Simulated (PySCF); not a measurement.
| atom | x (Å) | y (Å) | z (Å) |
| --- | --- | --- | --- |
| C | -2.1078 | -1.4012 | -0.3328 |
| C | -1.5526 | -0.0740 | 0.0457 |
| N | -2.3245 | 0.9533 | 0.3943 |
| N | -1.4703 | 1.9151 | 0.6521 |
| N | -0.1963 | 1.6270 | 0.5077 |
| C | -0.2030 | 0.3544 | 0.1180 |
| C | 1.0274 | -0.4034 | -0.1692 |
| C | 2.2756 | -0.1393 | 0.6336 |
| C | 2.2095 | 0.2945 | -0.7923 |
| H | -1.7930 | -2.1865 | 0.3725 |
| H | -3.2047 | -1.3586 | -0.3313 |
| H | -1.7744 | -1.7066 | -1.3368 |
| H | -1.7769 | 2.8338 | 0.9456 |
| H | 0.8474 | -1.4371 | -0.4756 |
| H | 2.1968 | 0.6337 | 1.4025 |
| H | 2.9056 | -0.9931 | 0.8962 |
| H | 2.0876 | 1.3619 | -0.9931 |
| H | 2.7922 | -0.2546 | -1.5365 |

Geometry: PBE0-D3(BJ)/def2-SVP.

These are results of PBE0/pcSseg-1, SCF density, gas phase, non-relativistic in PySCF, not measurements.

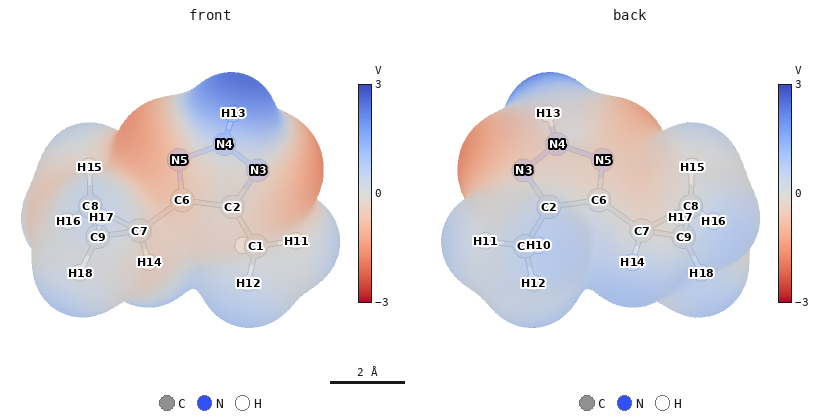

C$_{6}$H$_{9}$N$_{3}$ (SMILES Cc1n[nH]nc1C1CC1). The molecular electrostatic potential painted on the density surface at 0.002 e/bohr³, seen from the front and from behind; the colour scale runs from red (negative) to blue (positive).

Describe the electrostatic potential map.

The most negative region (about −1.6 V, or −37 kcal/mol for a unit charge) lies over N3, the most positive (about +2.4 V, or +55 kcal/mol for a unit charge) over H13. N3 is a likely acceptor of a hydrogen bond.

Time and hardware: the PBE0/pcSseg-1 NMR shielding run behind this (18 atoms in its input) needed 31 s (wall time) on one thread of Arm Neoverse V2, with a peak memory of 0.9 GiB. The host was shared with other jobs.
